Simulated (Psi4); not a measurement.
## Run report: SnH₃O₂, stability calculation

- system: SnH₃O₂, multiplicity 2
- method: wB97X/STO-3G, UKS (Psi4 1.11)

The geometry comes from this level: PBE0-D4/def2-TZVP.

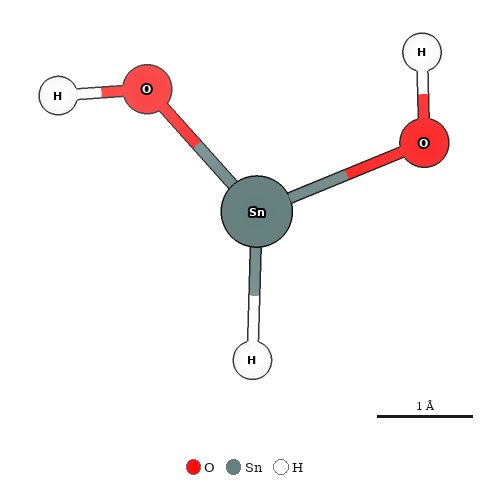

The structure (ball-and-stick view, seen at a tilt). Sticks mark near contacts. Bond lengths as drawn: H–O 0.96 Å, H–Sn 1.75 Å and O–Sn 1.96 to 1.98 Å.

Input file (calc.inp):
```
memory 1.6 GB

molecule molecule1 {
  0 2
  O     -1.248300    -0.684700    -0.233400
  Sn     0.417000     0.302500    -0.639600
  O      1.413900    -0.038300     1.016700
  H     -1.852000    -0.783400    -0.973600
  H      0.128600     2.026100    -0.624300
  H      1.182700    -0.886000     1.408100
  units angstrom
  symmetry c1
  no_reorient
  no_com
}

set globals {
  basis                STO-3G
  reference            uks
  scf_type             pk
  stability_analysis   follow
  basis_guess          STO-3G
  dft_radial_points    99
  dft_spherical_points 590
  diis                 false
  maxiter              100
}

e_tot = energy("wb97x")
print_variables()
```

Hardware: 1 thread of AMD EPYC (Zen 3), 24 GiB of memory available, shared host.

Command:
```bash
psi4 -n 1 calc.inp calc.out
```

What the program printed:
```
Psi4 1.11 release

  //>>>>>>>>>>>>>>>>>>>>>>>>>>>>>>>>>>>//
  //      Guess SCF, STO-3G Basis      //
  //<<<<<<<<<<<<<<<<<<<<<<<<<<<<<<<<<<<//

psi4.driver.p4util.exceptions.ValidationError: Stability analysis root following is only available for unrestricted Hartree--Fock, not present UKS

Printing out the relevant lines from the Psithon --> Python processed input file:
    core.set_global_option("BASIS_GUESS", "STO-3G")
    core.set_global_option("DFT_RADIAL_POINTS", 99)
    core.set_global_option("DFT_SPHERICAL_POINTS", 590)
    core.set_global_option("DIIS", "false")
    core.set_global_option("MAXITER", 100)
--> e_tot = energy("wb97x")
    print_variables()

!----------------------------------------------------------------------------------!
!                                                                                  !
!  Stability analysis root following is only available for unrestricted Hartree--  !
!     Fock, not present UKS                                                        !
!                                                                                  !
!----------------------------------------------------------------------------------!

    Psi4 run time: 0:00:00.09
```

What the run reported:

| quantity | value |
| --- | --- |
| outcome | refused by the program |

Diagnosis:

Settings chosen away from the usual ones: basis_guess set to STO-3G; grid set to [99, 590]; diis set to false. The program refused the input: “Stability analysis root following is only available for unrestricted Hartree-- Fock, not present UKS”

The Psi4 run behind this (6 atoms in its input) lasted 1.4 s of wall time on one thread of AMD EPYC 7B13 (Zen 3). The machine was shared with other jobs.
